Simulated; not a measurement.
## Run report: CH$_{4}$ClInO, geometry relaxation

CH$_{4}$ClInO, computed with RHF/def2-SVP.

The input holds or restrains some coordinates. Figures and captions count atoms from 1; the log counts them from 0 in places.

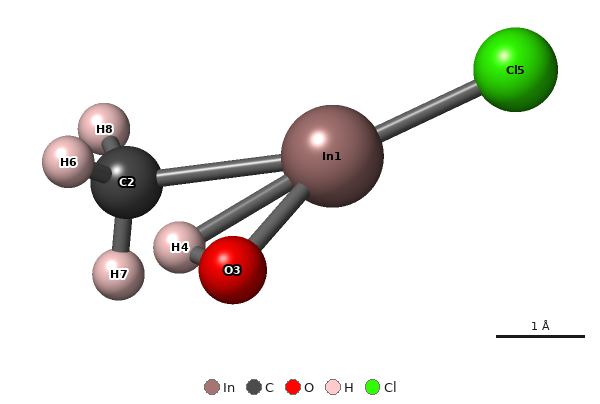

Figure 1. The structure as given in the input (ball-and-stick view, seen at a tilt; atoms are numbered from 1 in the order of the input). Sticks mark near contacts. Bond lengths as drawn: Cl–In 2.32 Å, C–H 1.09 Å, C–In 2.54 Å, H–In 2.06 Å, H–O 0.91 Å and In–O 1.97 Å.

## The input
```yaml
crystal:
  periodic: [false, false, false]
  atoms:
    - { symbol: In, position_ang: [-1.01277, 0.11308, -1.080204] }
    - { symbol: C, position_ang: [0.730733, 0.352304, 0.744404] }
    - { symbol: O, position_ang: [-0.359302, -1.555233, -0.256127] }
    - { symbol: H, position_ang: [0.148436, -0.974424, 0.234483] }
    - { symbol: Cl, position_ang: [-2.448183, 1.012167, -2.667892] }
    - { symbol: H, position_ang: [1.601285, -0.209855, 0.411499] }
    - { symbol: H, position_ang: [0.308779, -0.112531, 1.63354] }
    - { symbol: H, position_ang: [1.030822, 1.374493, 0.980397] }
basis:
  gaussian: { orbitals: def2-SVP }
hamiltonian:
  xc: hf
output:
  forces: true
relax:
  f_tol: 0.02
  max_steps: 50
  escape_saddle: false
  constraints: [{ distance: [1, 3] }, { distance: [0, 1] }]
scf:
  lower_state_search: "off"
```

Machine: 1 thread of Arm Neoverse V1, 24 GiB of memory available, shared host.

Run as:
```bash
dft run input.yaml --threads 1 --pin off --max-ram 2560MiB --backend cpu --events-out ev --progress --plain --runs-dir out
```

## Log
```
The last accepted step is kept in [file] (removed where the run ends without a failure and the disk answers)
Engine: dft, aarch64-unknown-linux-gnu
Functional definition: HF
  exchange = exact_x
  correlation = 0
these checks for a lower state are left out or cut short: stability, starts, cluster_reference, orbital_swaps, neighbouring_geometries, increment
1062 factors; integrals over basis functions are off by at most 2.8e-4 eV
mean field evaluation 1: about -20770.0132 eV, gradient 4.6e1 eV
mean field evaluation 2: about -20770.1028 eV, gradient 4.6e1 eV
mean field evaluation 4: about -20775.0850 eV, gradient 4.0e0 eV
mean field evaluation 8: about -20775.1626 eV, gradient 5.0e-1 eV
mean field -20775.16404754 eV, -763.4731968353 hartree, gradient 1.6e-6 eV, S^2 0.000000; 0 other end points of the search recorded, 0 dependent functions left out
the calculation of the forces begins
reference -20775.16404754 eV, -763.4731968353 hartree; 28, 28 occupied and 64, 64 virtual orbitals, 1062 factors
relax step   1: F+E_penalty+E_count = -20775.16404754 eV  Δ(F+E_penalty+E_count) = +0.000e0 eV  max|allowed force component| = 3.098e0 eV/Å  Δτ_max = 0.0000 Å  (29 SCF iters, accepted)
  distance C 1 - H 3 held at 1.536000 Å   reaction = -2.3694e0 eV/Å
  distance In 0 - C 1 held at 2.535000 Å   reaction = +1.4394e0 eV/Å
these checks for a lower state are left out or cut short: stability, starts, cluster_reference, orbital_swaps, neighbouring_geometries, increment
1062 factors; integrals over basis functions are off by at most 2.8e-4 eV
mean field evaluation 16: about -20775.1183 eV, gradient 5.2e0 eV
mean field -20775.32377946 eV, -763.4790668748 hartree, gradient 2.3e-6 eV, S^2 0.000000; 0 other end points of the search recorded, 0 dependent functions left out
the calculation of the forces begins
reference -20775.32377946 eV, -763.4790668748 hartree; 28, 28 occupied and 64, 64 virtual orbitals, 1062 factors
relax step   2: F+E_penalty+E_count = -20775.32377946 eV  Δ(F+E_penalty+E_count) = -1.597e-1 eV  max|allowed force component| = 4.659e-1 eV/Å  Δτ_max = 0.0984 Å  (28 SCF iters, accepted)
  distance C 1 - H 3 held at 1.536000 Å   reaction = -3.9919e0 eV/Å
  distance In 0 - C 1 held at 2.535000 Å   reaction = +2.0532e0 eV/Å
these checks for a lower state are left out or cut short: stability, starts, cluster_reference, orbital_swaps, neighbouring_geometries, increment
1062 factors; integrals over basis functions are off by at most 2.8e-4 eV
mean field evaluation 32: about -20775.3321 eV, gradient 2.3e-6 eV
mean field -20775.33206640 eV, -763.4793714145 hartree, gradient 2.4e-6 eV, S^2 0.000000; 0 other end points of the search recorded, 0 dependent functions left out
the calculation of the forces begins
reference -20775.33206640 eV, -763.4793714145 hartree; 28, 28 occupied and 64, 64 virtual orbitals, 1062 factors
relax step   3: F+E_penalty+E_count = -20775.33206640 eV  Δ(F+E_penalty+E_count) = -8.287e-3 eV  max|allowed force component| = 1.721e-1 eV/Å  Δτ_max = 0.0516 Å  (29 SCF iters, accepted)
  distance C 1 - H 3 held at 1.536000 Å   reaction = -4.4569e0 eV/Å
  distance In 0 - C 1 held at 2.535000 Å   reaction = +2.2059e0 eV/Å
these checks for a lower state are left out or cut short: stability, starts, cluster_reference, orbital_swaps, neighbouring_geometries, increment
1062 factors; integrals over basis functions are off by at most 2.8e-4 eV
mean field -20775.33637456 eV, -763.4795297362 hartree, gradient 2.4e-6 eV, S^2 0.000000; 0 other end points of the search recorded, 0 dependent functions left out
the calculation of the forces begins
reference -20775.33637456 eV, -763.4795297362 hartree; 28, 28 occupied and 64, 64 virtual orbitals, 1062 factors
relax step   4: F+E_penalty+E_count = -20775.33637456 eV  Δ(F+E_penalty+E_count) = -4.308e-3 eV  max|allowed force component| = 7.733e-2 eV/Å  Δτ_max = 0.0279 Å  (30 SCF iters, accepted)
  distance C 1 - H 3 held at 1.536000 Å   reaction = -4.3573e0 eV/Å
  distance In 0 - C 1 held at 2.535000 Å   reaction = +2.1766e0 eV/Å
these checks for a lower state are left out or cut short: stability, starts, cluster_reference, orbital_swaps, neighbouring_geometries, increment
1062 factors; integrals over basis functions are off by at most 2.7e-4 eV
mean field -20775.33657798 eV, -763.4795372118 hartree, gradient 2.4e-6 eV, S^2 0.000000; 0 other end points of the search recorded, 0 dependent functions left out
the calculation of the forces begins
reference -20775.33657798 eV, -763.4795372118 hartree; 28, 28 occupied and 64, 64 virtual orbitals, 1062 factors
relax step   5: F+E_penalty+E_count = -20775.33657798 eV  Δ(F+E_penalty+E_count) = -2.034e-4 eV  max|allowed force component| = 6.704e-3 eV/Å  Δτ_max = 0.0026 Å  (31 SCF iters, accepted)
  distance C 1 - H 3 held at 1.536000 Å   reaction = -4.3405e0 eV/Å
  distance In 0 - C 1 held at 2.535000 Å   reaction = +2.1947e0 eV/Å
```

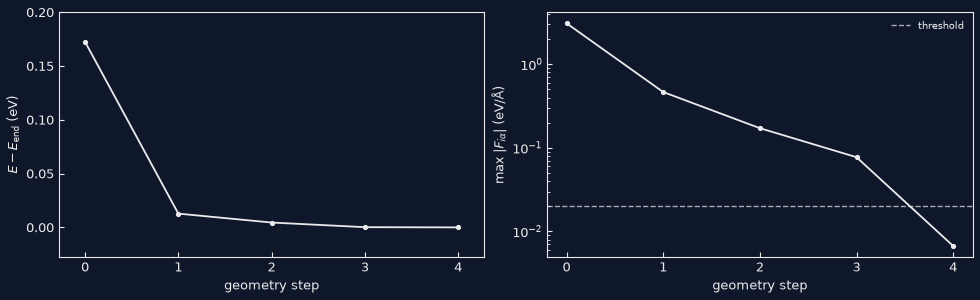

Figure 2. Progress of the restrained relaxation, step by step (the first geometry is step 0 here and step 1 in the log).

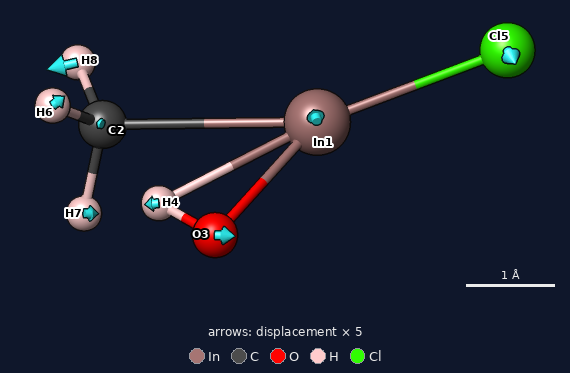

Figure 3. The starting structure with the displacements as teal arrows, magnified 5 times (ball-and-stick view, seen at a tilt). The two geometries are laid on each other by the best rigid fit. Over 4 geometry steps the energy falls by 0.173 eV. Largest force component: 3.1 eV/Å at the start, 0.0067 eV/Å at the end. H8 moves most after the best rigid fit: 0.076 Å. By element the largest moves are H 0.076 Å, Cl 0.055 Å, O 0.051 Å, In 0.045 Å, C 0.019 Å. Among the contacts that change: O3–H4 0.914 → 0.987 Å, In1–H4 2.064 → 2.106 Å, In1–O3 1.972 → 1.985 Å. Among the angles that change: O3–In1–Cl5 144.9° → 140.1°, H6–C2–H7 109.8° → 113.2°, C2–In1–Cl5 151.8° → 155.0°. (Atoms are counted from 1 in the order of the input.)

```
Total energy: -20775.33657798 eV, -763.4795372118 hartree
Atom 0 at    -1.002740     0.156417    -1.071595 Å, force     1.510782     0.184830     1.579410 eV/Å
Atom 1 at     0.742166     0.362166     0.755752 Å, force     0.097776     3.597098    -0.181503 eV/Å
Atom 2 at    -0.394217    -1.565029    -0.292368 Å, force     0.003135     0.001661     0.004953 eV/Å
Atom 3 at     0.172527    -0.975443     0.260162 Å, force    -1.610817    -3.783614    -1.403228 eV/Å
Atom 4 at    -2.466516     0.962350    -2.684316 Å, force     0.001774    -0.002733     0.002769 eV/Å
Atom 5 at     1.591794    -0.199006     0.375891 Å, force    -0.002561     0.001436    -0.000831 eV/Å
Atom 6 at     0.275445    -0.100201     1.621465 Å, force     0.000037     0.001510    -0.001867 eV/Å
Atom 7 at     1.081342     1.358747     1.035109 Å, force    -0.000127    -0.000188     0.000297 eV/Å
Dipole moment:     0.069705     0.558183     0.030400 e Å
Checks for a lower state left out: stability, starts, cluster_reference, orbital_swaps, neighbouring_geometries, increment
```

## Trajectory as extended XYZ (Å, eV, eV/Å), 5 frames, from step=1 to step=5
```
8
Properties=species:S:1:pos:R:3:forces:R:3 step=1 energy=-20775.16405
In   -1.0128    0.1131   -1.0802    1.4452   0.6021   1.4813
C     0.7307    0.3523    0.7444    0.3302   3.7115   0.0526
O    -0.3593   -1.5552   -0.2561   -2.3990  -3.0981  -2.2900
H     0.1484   -0.9744    0.2345    0.7685  -1.3313   0.9186
Cl   -2.4482    1.0122   -2.6679   -0.0188  -0.0748  -0.0145
H     1.6013   -0.2099    0.4115   -0.0280   0.1528  -0.1844
H     0.3088   -0.1125    1.6335   -0.1699   0.1635  -0.0496
H     1.0308    1.3745    0.9804    0.0718  -0.1257   0.0859
8
Properties=species:S:1:pos:R:3:forces:R:3 step=2 energy=-20775.32378
In   -1.0047    0.1379   -1.0734    1.4950   0.3082   1.5571
C     0.7390    0.3733    0.7516    0.1513   3.4777  -0.1185
O    -0.3768   -1.5684   -0.2735   -0.4659  -0.3594  -0.4644
H     0.1689   -0.9639    0.2553   -1.1349  -3.5059  -0.9206
Cl   -2.4615    0.9694   -2.6789   -0.0049  -0.0312  -0.0030
H     1.5763   -0.2046    0.3616   -0.0259   0.1299   0.0617
H     0.2612   -0.1056    1.6056    0.0723   0.1218  -0.0314
H     1.0974    1.3618    1.0518   -0.0869  -0.1411  -0.0810
8
Properties=species:S:1:pos:R:3:forces:R:3 step=3 energy=-20775.33207
In   -1.0037    0.1646   -1.0740    1.5890  -0.0072   1.6788
C     0.7411    0.3540    0.7552    0.1903   3.7430  -0.0956
O    -0.3988   -1.5657   -0.2973    0.0427   0.0723   0.0403
H     0.1755   -0.9869    0.2639   -1.7345  -3.7393  -1.5371
Cl   -2.4685    0.9694   -2.6861    0.0018   0.0037   0.0016
H     1.6042   -0.2002    0.3900   -0.0776   0.0356  -0.0289
H     0.2877   -0.1009    1.6343   -0.0208   0.0310  -0.0797
H     1.0622    1.3658    1.0142    0.0091  -0.1391   0.0204
8
Properties=species:S:1:pos:R:3:forces:R:3 step=4 energy=-20775.33637
In   -1.0028    0.1564   -1.0727    1.5223   0.1548   1.5994
C     0.7414    0.3622    0.7552    0.1443   3.6184  -0.1391
O    -0.3943   -1.5659   -0.2921   -0.0084   0.0242  -0.0120
H     0.1722   -0.9757    0.2598   -1.6085  -3.7797  -1.3986
Cl   -2.4668    0.9632   -2.6844   -0.0003  -0.0013  -0.0005
H     1.5926   -0.2001    0.3768   -0.0349   0.0328   0.0072
H     0.2766   -0.1013    1.6229    0.0089   0.0282  -0.0374
H     1.0808    1.3612    1.0345   -0.0234  -0.0773  -0.0190
8
Properties=species:S:1:pos:R:3:forces:R:3 step=5 energy=-20775.33658
In   -1.0027    0.1564   -1.0716    1.5108   0.1848   1.5794
C     0.7422    0.3622    0.7558    0.0978   3.5971  -0.1815
O    -0.3942   -1.5650   -0.2924    0.0031   0.0017   0.0050
H     0.1725   -0.9754    0.2602   -1.6108  -3.7836  -1.4032
Cl   -2.4665    0.9624   -2.6843    0.0018  -0.0027   0.0028
H     1.5918   -0.1990    0.3759   -0.0026   0.0014  -0.0008
H     0.2754   -0.1002    1.6215    0.0000   0.0015  -0.0019
H     1.0813    1.3587    1.0351   -0.0001  -0.0002   0.0003
```

## Results in brief

| quantity | value |
| --- | --- |
| outcome | converged under the restraints of the input |
| total energy | −20775.3366 eV |
| mean-field energy | −20775.3366 eV |
| largest force (length of the vector) at the end, held atoms and coordinates included | 4.345 eV/Å |
| wall time | 13 s |
| peak memory | 0.18 GiB |
